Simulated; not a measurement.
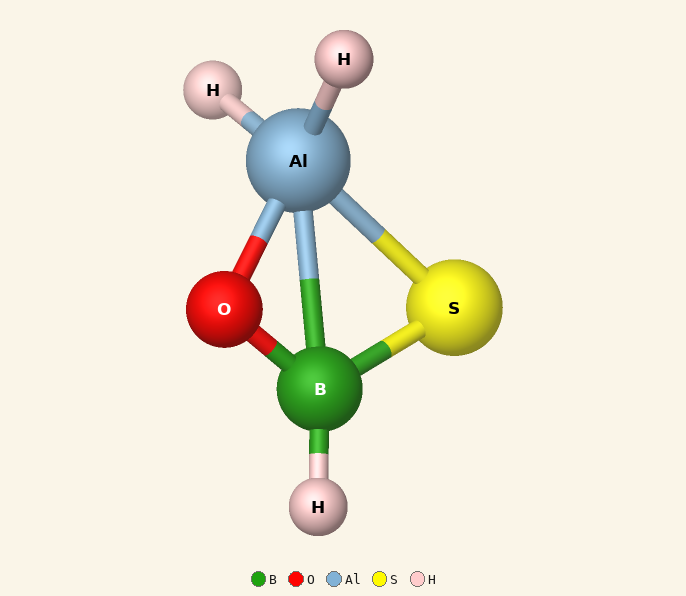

Source: calculation with the program.

The picture shows a molecular structure as a ball-and-stick model. Every bond is drawn as one stick, whatever its order.

The species has charge −1 and is a spin singlet.

Question: Count the atoms of each element.

Answer: AlBH3OS(-), 7 atoms: 1 aluminium, 1 boron, 3 hydrogen, 1 oxygen and 1 sulfur.

Question: How many sets of symmetry-equivalent atoms are there?

Answer: 6: 1 B, 1 O, 1 Al, 1 S, 2 H, 1 H.

Run time: the PBE0-D4/def2-TZVPD run behind this (7 atoms in its input) took 35 s of wall time on 2 threads of AMD EPYC 7B13. The host was shared with other jobs. The program was a development build.
